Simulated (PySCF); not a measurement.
# One shape, several levels: doublet [BHO2]+

Wanted: a comparison of 6 runs (UHF/3-21G, UB3LYP/6-31G*, U-wB97M-V/def2-TZVPP, U-wB97X/def2-TZVPP, UCAM-B3LYP/def2-TZVPP, USCS-MP2/def2-TZVPP) of doublet [BHO2]+. Input form: a Python script.

Program for the calculation: PySCF 2.14.0.

4 further runs of the same task are left out: 4 set aside as unsound or not needed. Runs told in other sessions of the task aren't counted.

### 1 The molecule

[BHO2]+ has 4 atoms, charge +1, and is taken as a doublet. As SMILES of the parent species, `O=BO`. The shape is that of a PBE0-D4/def2-TZVP optimisation. That shape belongs to the parent species and isn't relaxed for this state.

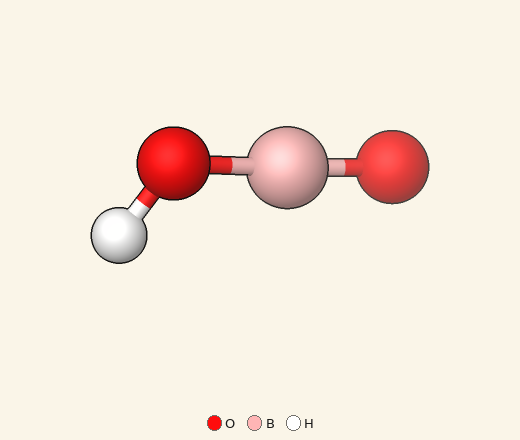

Viewed from a chosen angle; oxygen red, boron pink, hydrogen white.

### 2 A single-point energy at UHF/3-21G (run 1)

Input file job.py:

```python
from pyscf import gto, scf

mol = gto.M(
    atom='''
O       -1.555100       0.523500       0.428500
B       -0.423900       0.132000       0.248600
O        0.816700      -0.302000       0.108600
H        1.162300      -0.353500      -0.785700
''',
    verbose=3,
    spin=1,
    basis='3-21g',
    max_memory=1860,
    charge=1,
)

mf = scf.UHF(mol)
mf.conv_tol = 1e-10
mf.kernel()
if not mf.converged:
    mf = mf.newton().run(mf.mo_coeff, mf.mo_occ)

e_final = mf.e_tot
print('E = %.10f Eh' % e_final)
```

On the command line:

```console
$ OMP_NUM_THREADS=1 python job.py
```

Output:

```text
converged SCF energy = -173.710844849117  <S^2> = 0.76507291  2S+1 = 2.0150165
E = -173.7108448491 Eh
```

Wall time 0.56 s (1 thread of Arm Neoverse V2, shared host); peak memory 0.1 GiB.

### 3 The energy at UB3LYP/6-31G(d) (spherical functions) (run 2)

Input file calc.py:

```python
from pyscf import gto, dft

molecule = gto.M(
    atom='O -1.555100 0.523500 0.428500; B -0.423900 0.132000 0.248600; O 0.816700 -0.302000 0.108600; H 1.162300 -0.353500 -0.785700',
    charge=1,
    spin=1,
    basis='6-31g*',
    verbose=3,
    max_memory=1860,
)

ks = dft.UKS(molecule)
ks.xc = 'b3lyp'
ks.grids.level = 5
ks.conv_tol = 1e-10
ks.kernel()
if not ks.converged:
    ks = ks.newton().run(ks.mo_coeff, ks.mo_occ)

e_final = ks.e_tot
print('E(%s) = %.9f' % ('B3LYP', e_final))
```

On the command line:

```console
$ OMP_NUM_THREADS=1 python calc.py
```

Output:

```text
converged SCF energy = -175.532686286698  <S^2> = 0.76217058  2S+1 = 2.0121338
E(B3LYP) = -175.532686287
```

It took 8.1 s on 1 thread of Arm Neoverse V2, shared host; peak memory 0.27 GiB.

Runs 3 to 5 aren't shown in full; the table further down has their settings and results.

### 4 A single-point energy at USCS-MP2/def2-TZVPP (run 6)

Input file job.py:

```python
from pyscf import gto, mp

molecule = gto.M(
    atom='''
O   -1.555100   0.523500   0.428500
B   -0.423900   0.132000   0.248600
O    0.816700  -0.302000   0.108600
H    1.162300  -0.353500  -0.785700
''',
    max_memory=1860,
    basis='def2-tzvpp',
    verbose=4,
    charge=1,
    spin=1,
)

myscf = molecule.UHF()
myscf.conv_tol = 1e-10
myscf.kernel()
if not myscf.converged:
    myscf = myscf.newton().run(myscf.mo_coeff, myscf.mo_occ)

pt = mp.MP2(myscf, frozen=3).run()
etot = myscf.e_tot + 1.2 * pt.e_corr_os + pt.e_corr_ss / 3
print(f'total energy: {etot:.8f} hartree')
```

On the command line:

```console
$ OMP_NUM_THREADS=1 python job.py
```

Output:

```text
PySCF version 2.14.0

[... 104 lines left out ...]
converged SCF energy = -174.765885318416  <S^2> = 0.75988441  2S+1 = 2.0098601
[... 1 line left out ...]
******** <class 'pyscf.mp.ump2.UMP2'> ********
nocc = (np.int64(8), np.int64(7)), nmo = (104, 104)
frozen orbitals 3
E(UMP2) = -175.249252600043  E_corr = -0.483367281626773
E(SCS-UMP2) = -175.240539468321  E_corr = -0.474654149905323
E_corr(same-spin) = -0.121599909284774
E_corr(oppo-spin) = -0.361767372341999
total energy: -175.24053947 hartree
```

Run time: 4.8 s. Hardware: 1 thread of Arm Neoverse V2, shared host; peak memory 0.28 GiB.

### 5 All runs side by side

```
run                                level  integration grid  nlc grid  energy (Eh)  HOMO energy (eV)  LUMO energy (eV)   ⟨S²⟩  wall time
  1                            UHF/3-21G                 –         –  -173.710845            -23.16             -9.24  0.765     0.56 s
  2  UB3LYP/6-31G* (spherical functions)                 5         –  -175.532686            -18.83            -15.40  0.762      8.1 s
  3                 U-wB97M-V/def2-TZVPP                 5         1  -175.563011            -21.79            -12.79  0.760       93 s
  4                   U-wB97X/def2-TZVPP                 5         –  -175.561900            -21.89            -12.74  0.761       36 s
  5                UCAM-B3LYP/def2-TZVPP                 5         –  -175.547342            -20.88            -13.95  0.763       35 s
  6                  USCS-MP2/def2-TZVPP                 –         –  -175.240539            -23.27             -8.96  0.760      4.8 s
```

### 6 Outcome

| quantity | value |
| --- | --- |
| run 6: total energy | -175.24054 Eh |
| run 6: HOMO energy (Hartree–Fock orbitals) (highest over α and β) | -23.27 eV |
| run 6: LUMO energy (Hartree–Fock orbitals) (lowest over α and β) | -8.96 eV |
| run 6: correlation energy (3 core orbitals frozen) | -474.7 mEh |
| run 6: ⟨S²⟩ of the reference determinant | 0.760 |

What this shows: Totals of different functionals can't be ranked against each other. All runs together took 3 min, the longest 93 s.
